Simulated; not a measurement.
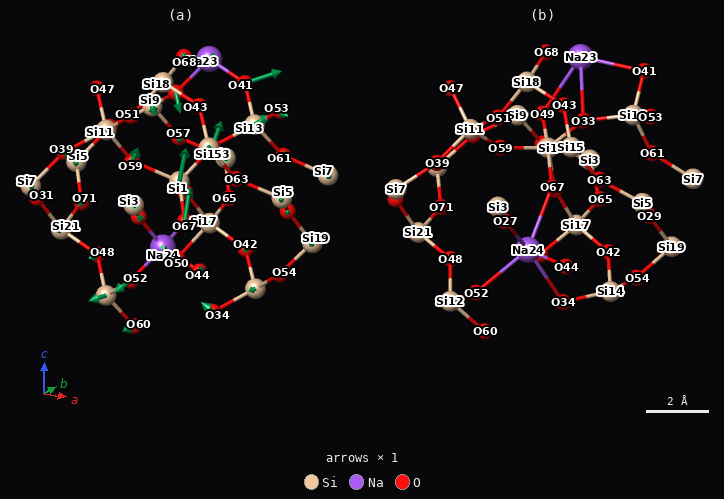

The structure of a defect cell of composition Si$_{22}$Na$_{2}$O$_{48}$ before (left) and after (right) a relaxation, at one scale. The green arrows give the displacements, at their true length.

Style: ball-and-stick. Shown: the atoms within 5.0 Å of the atom that moves most (axes of the cell of the calculation (origin shifted)), slightly off an axis.

The calculation used DFT, PBEsol, PAW, plane waves. Settings: plane-wave cutoff 420 eV; k-point mesh 1 × 1 × 1; mesh shifted by (0.25, 0.25, 0.25); collinear spin; atoms relaxed in a fixed cell; force threshold 0.03 eV/Å; at most 80 steps.

Q: Describe what moved and what it gained.

A: After 25 geometry steps the energy has fallen by 15.952 eV per cell of the calculation. The largest force component goes from 9.7 to 0.022 eV/Å. The atom that moves furthest is a Si atom (1.36 Å along [0 1 1]). Largest moves by element: Si 1.36 Å, O 1.32 Å, Na 1.01 Å. The cell doesn't change. Among the contacts that change: O–Si 3.673 → 1.699 Å, Si–Si 4.457 → 3.058 Å, Na–O 3.667 → 2.499 Å, Na–O 3.526 → 2.488 Å. New bonds form, among them: Na–O (3.53 → 2.49 Å), Na–O (3.67 → 2.50 Å), O–Si (3.67 → 1.70 Å). Bond angles that change, for instance: Si–O–Na 142.8° → 97.5°, O–Na–O 111.0° → 68.6°, Si–O–Na 145.3° → 104.4°. The program noted that the starting moments weren't kept. The run may lie on a higher electronic state than the lowest, so the end point isn't shown to be the ground-state structure. Cost: 29 s on 1 × NVIDIA GB200 with 8 threads of Arm Neoverse-V2, peak memory 2.1 GiB.
